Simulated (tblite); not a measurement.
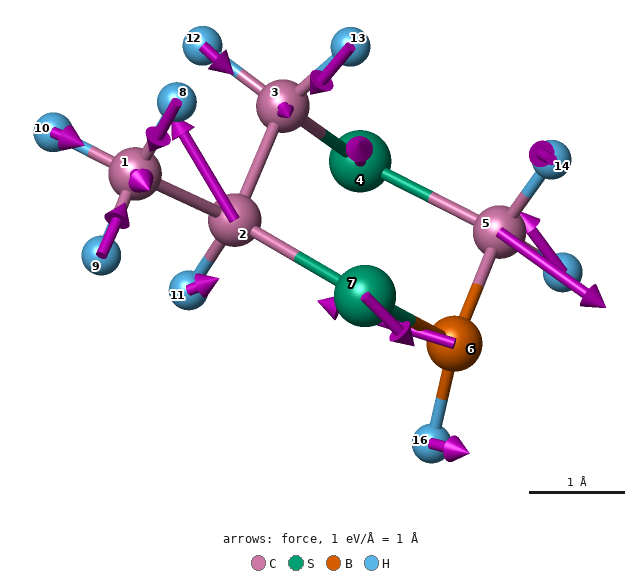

Starting geometry of C4H9BS2 with the computed forces as purple arrows. The picture is a ball-and-stick view, seen at a tilt.

All numbers below come from GFN2-xTB geometry optimisation, gas phase in tblite. 

Is this structure relaxed? If not, where do the atoms go?

Answer. It isn't relaxed: the largest force vector, on the B atom, is 1.53 eV/Å. The final displacements have little in common with the starting forces (cosine between the two patterns 0.16). After 110 geometry steps the energy has fallen by 19.8 kcal/mol. An H atom moves most after the best rigid fit: 1.62 Å. By element the largest moves are H 1.62 Å, S 0.67 Å, B 0.25 Å, C 0.24 Å. Among the contacts that change: B–S 1.886 → 1.750 Å, C–S 1.849 → 1.819 Å, C–C 1.543 → 1.516 Å, C–H 1.117 → 1.092 Å. Among the angles between lasting bonds that change: C–S–B 94.3° → 106.8°, C–B–S 116.4° → 127.6°, S–C–B 108.9° → 118.8°. Among other motions, torsion angles change about C–S by about 30°, C–S by about 25°. The run took 1.3 s on 1 thread of Arm Neoverse N1, with other jobs on the host.
